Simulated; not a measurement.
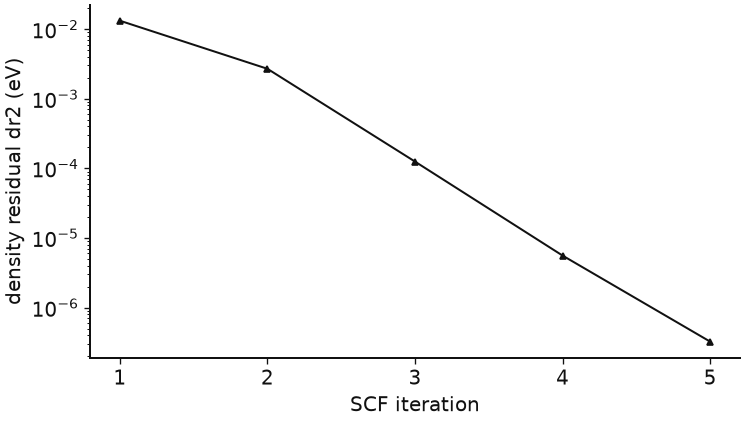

The plot shows the SCF iterations of a calculation: density residual dr2. The starting density is a sum of atomic densities corrected by a trained network.

Y3Al2N5 (10 atoms in the cell), run with an electronic-structure code.

```
crystal:
  lattice:
    - [-1.6709935283, 1.6709935283, 11.4830261716]
    - [1.6709935283, -1.6709935283, 11.4830261716]
    - [1.6709935283, 1.6709935283, -11.4830261716]
  atoms:
    - { symbol: "Y", position: [0.6940792729, 0.6940792729, 0.0] }
    - { symbol: "Y", position: [0.3059207271, 0.3059207271, 0.0] }
    - { symbol: "Y", position: [0.5, 0.5, 0.0] }
    - { symbol: Al, position: [0.9015821159, 0.9015821159, 0.0] }
    - { symbol: Al, position: [0.0984178841, 0.0984178841, 0.0] }
    - { symbol: "N", position: [0.8100793358, 0.8100793358, 0.0] }
    - { symbol: "N", position: [0.4017066945, 0.4017066945, 0.0] }
    - { symbol: "N", position: [0.0, 0.0, 0.0] }
    - { symbol: "N", position: [0.5982933055, 0.5982933055, 0.0] }
    - { symbol: "N", position: [0.1899206642, 0.1899206642, 0.0] }
  symmetry: { detect: false }
basis:
  ecutwfc: 420
kpoints:
  mp_grid: { grid: [14, 14, 14] }
hamiltonian:
  xc: pbe
scf:
  occupations: { method: gaussian, width: 0.02 }
output:
  forces: true
  eigenvalues: true
  stress: true
```

Launched with:
```bash
dft run input.yaml --threads 4 --pin off --max-ram 8192MiB --backend cpu --events-out ev --progress --plain --runs-dir out
```

Q: Did the calculation converge?

A: It did not finish: the time limit cut it off after 5 iterations. The residual is still falling at the last step (down to 3 × 10⁻⁷).

Q: Read the residual at the first and at the last step drawn.

A: It starts near 0.01 and ends near 3 × 10⁻⁷ eV.

The run behind this (10 atoms in its input) was stopped at its time limit after 1.8 min of wall time on 4 threads of Intel Xeon Platinum 8259CL (Skylake/Cascade Lake), with a peak memory of 4.6 GiB. The host was shared, and the program was a development build.
